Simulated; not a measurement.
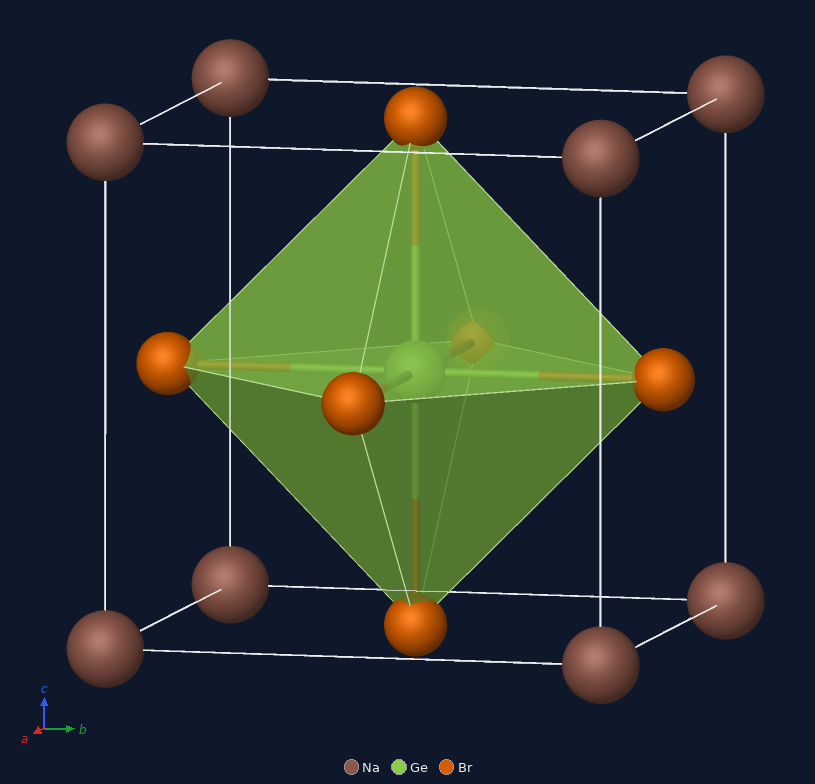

We look at a polyhedral model of the crystal slightly off an axis. Atoms at the boundary of the conventional unit cell (the box) are drawn once for each face, edge or corner they touch.

NaGeBr₃, cubic perovskite, space group Pm-3m (No. 221), a = 5.555 Å, b = 5.555 Å, c = 5.555 Å, α = 90.00°, β = 90.00°, γ = 90.00°. Origin of the cell: a structure type filled with these elements by a generator (whether the compound takes this form wasn't checked). The cell was then strained or its atoms displaced on purpose. It went into a calculation with the program.

This one geometry was computed with an electronic-structure code (DFT, plane waves, PAW) at three levels of theory: HSE06, PBE and r2SCAN. It was relaxed with r2SCAN and then strained.

Q: How does the band gap change with the level of theory?

A: PBE: a gap of 0.64 eV, direct; r2SCAN: a gap of 0.76 eV, direct; HSE06: a gap of 1.11 eV, direct.

Q: Collect the results in a table.

A:
| level | cutoff (eV) | k-mesh of the run's cell | gap (eV) | pressure (GPa) |
| --- | --- | --- | --- | --- |
| HSE06 | 420 | 4×4×4 | 1.11 | -0.8 |
| PBE | 420 | 6×6×6 | 0.64 | -0.6 |
| r2SCAN | 500 | 6×6×6 | 0.76 | -1.2 |

Gaps are taken on the k-mesh, the band path or extra points of each run.

Wall-clock times with 5 atoms in the input: PBE single point, 1.5 s; r2SCAN single point, 3.9 s; HSE06 single point, 38 s. They ran on 4 threads of Arm Neoverse V2. Launch command: `dft run input.yaml --threads 4 --pin off --max-ram 4608MiB --backend cpu --events-out ev --progress --plain --runs-dir out`. Each time covers all that its run computed. The hosts were shared with other jobs. The program was a development build.
